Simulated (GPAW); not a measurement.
# Ru chain with one Pd atom in line: one junction, four ways to compute it

The conductance of a Ru chain with one Pd atom in line at zero bias, for electrons of each energy, on one geometry (GPAW), by PBE and DZP basis; PBE and SZP basis; PBE and SZ basis; LDA and DZP basis. SZ, SZP and DZP are atomic-orbital bases of growing size. The atoms stand where they were built, without relaxation. Both spins are treated alike.

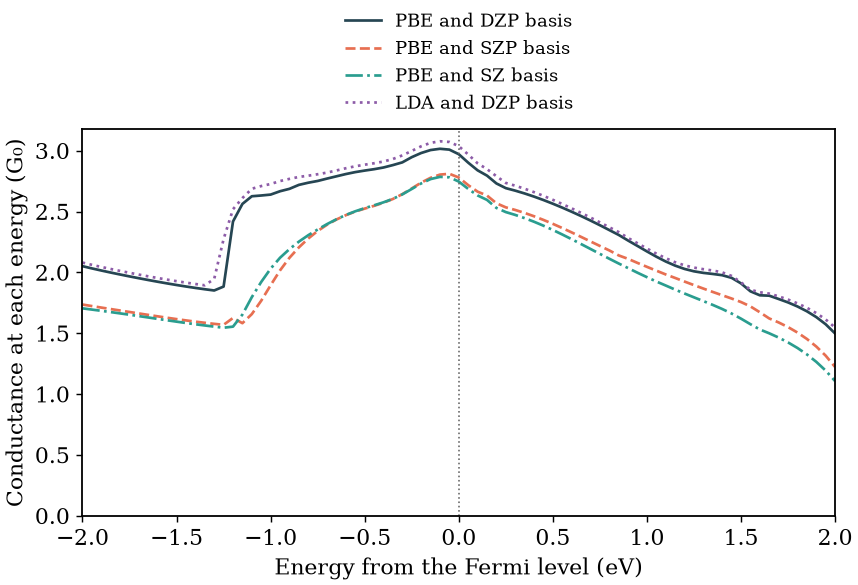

| run | conductance at the Fermi level (G₀ = 2e²/h) |
| --- | --- |
| PBE and DZP basis | 2.97 |
| PBE and SZP basis | 2.78 |
| PBE and SZ basis | 2.75 |
| LDA and DZP basis | 3.04 |

At the Fermi level the conductances lie within 11 % of each other. Over the whole window the curves differ from the first one by 0.33, 0.35 and 0.06 (root mean square). The largest difference from the first one anywhere in the window is 0.98 G₀.

Measured cost of this study's runs, whether or not they are used above (GPAW, transmission, PdRu14, 15 atoms, k-mesh 1×1×3, transverse mesh 1×1), all on 1 thread of Arm Neoverse V1, shared host:

| level | basis | wall time |
| --- | --- | --- |
| PBE, LCAO | dzp | 6 min |
| PBE, LCAO | szp(dzp) | 3.8 min |
| PBE, LCAO | sz(dzp) | 1.9 min |
| LDA, LCAO | dzp | 5.2 min |
